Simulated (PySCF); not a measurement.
## A study: C2H2N2, SMILES `C1=NN=C1`

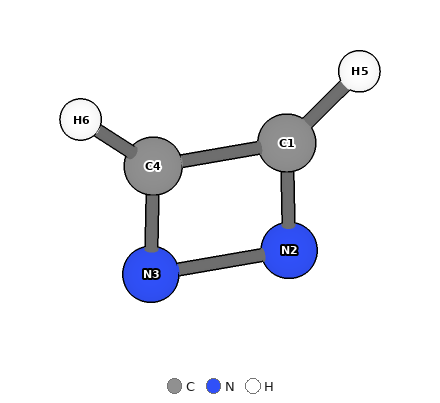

The molecule, with its atoms numbered as below. No frequency check shows the geometry to be a minimum.

Coordinates in Å:

```
C1       0.7514    0.5883    0.0000
N2       0.7777   -0.6884    0.0000
N3      -0.7777   -0.6884    0.0000
C4      -0.7514    0.5883    0.0000
H5       1.5675    1.2893    0.0000
H6      -1.5675    1.2893    0.0000
```

## 1. Removing or adding an electron

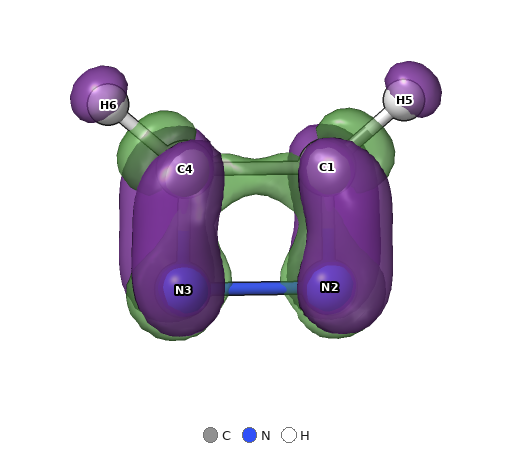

Fukui function f⁻ = ρ(N) − ρ(N−1) at fixed geometry, surfaces at ±0.05 e/Å³ (purple positive, green negative).

PySCF calculation, PBE0/aug-cc-pVDZ, gas phase; geometry: GFN2-xTB. This is a single-reference result, which may miss multireference character in this system.

Which atoms respond most to the removal of an electron?

Answer. f⁻ (Hirshfeld-condensed) is largest on N2 and N3 (0.23 each) and C1 and C4 (0.19 each); the vertical ionisation energy is 10.36 eV. Condensed values hint at sites of electrophilic attack but needn't mark the atom that reacts. Shares this close don't rank the sites. Orbital relaxation makes it negative in places (0.16 e in all).

## 2. Magnetic shielding

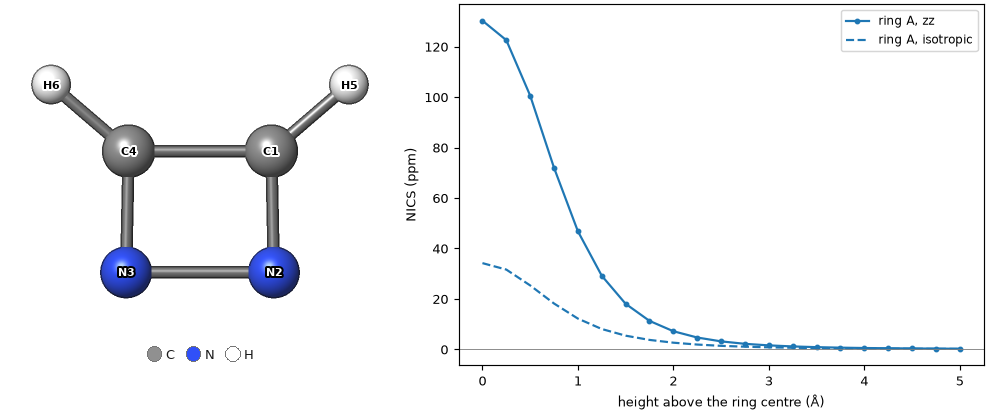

GIAO NICS scans along the ring normals; ring A: 4-membered ring C1/N2/N3/C4.

Method: B3LYP/cc-pVDZ; geometry: GFN2-xTB; program: PySCF. This is a single-reference result, which may miss multireference character in this system.

Read the scans.

Answer. Ring A is strongly paratropic (antiaromatic): NICSzz reaches +130.3 ppm at 0.00 Å; NICS(0) = +34.2, NICS(1) = +12.2, NICS(1)zz = +46.8 ppm. In a four-membered ring the σ bonds add to these values.

What absolute proton shieldings does the same calculation give?

Answer. 23.2 ppm for all of them.

## 3. The π system

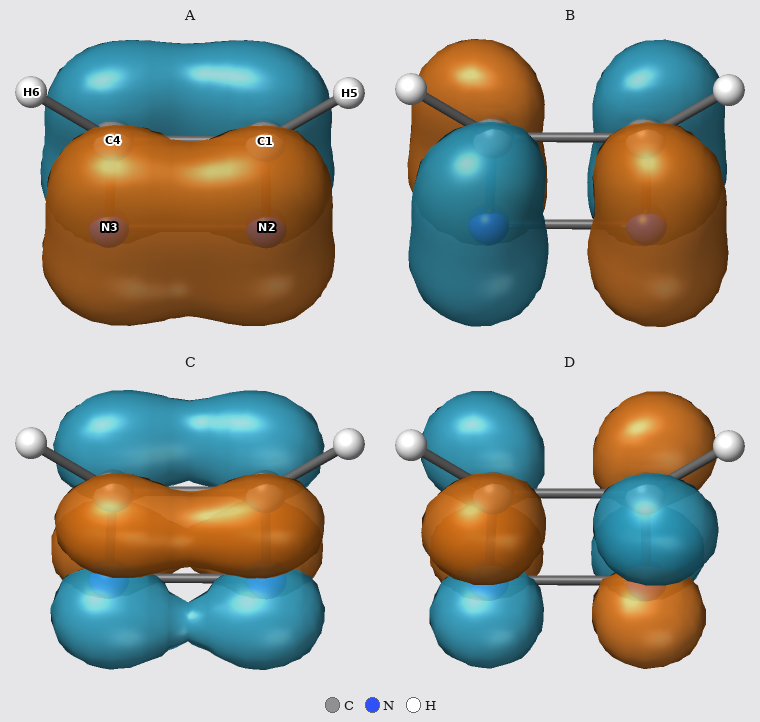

Natural orbitals of the π active space, CASSCF(4,4), singlet state, in random order.

Computed with PySCF, 6-311+G** basis, geometry: GFN2-xTB.

Which orbitals are strongly, which singly and which weakly occupied?

Answer. Strongly: A (1.92), B (1.84). Weakly: C (0.16), D (0.08). Broadly, orbitals with more nodes between bonded atoms hold fewer electrons.

How multiconfigurational is the state?

Answer. The leading determinant weighs 0.88; the effective number of unpaired electrons, Σ n²(2−n)², is 0.22; the most occupied of the weakly occupied orbitals holds 0.16 e, as in an ordinary closed-shell π system. The active space lowers the energy by 2.11 eV against Hartree–Fock.

Where does the lowest triplet lie relative to the singlet, at this geometry and within this active space?

Answer. 2.17 eV above it by strongly contracted NEVPT2 (+2.46 eV by CASSCF); a small basis tends to put such gaps a few tenths of an eV too high. This is a vertical energy for π states alone; a state that uses lone pairs or σ orbitals may lie lower.

The PySCF runs shown took 120 s, 5.9 s and 20 s on 1 thread of Arm Neoverse V2 (shared host).
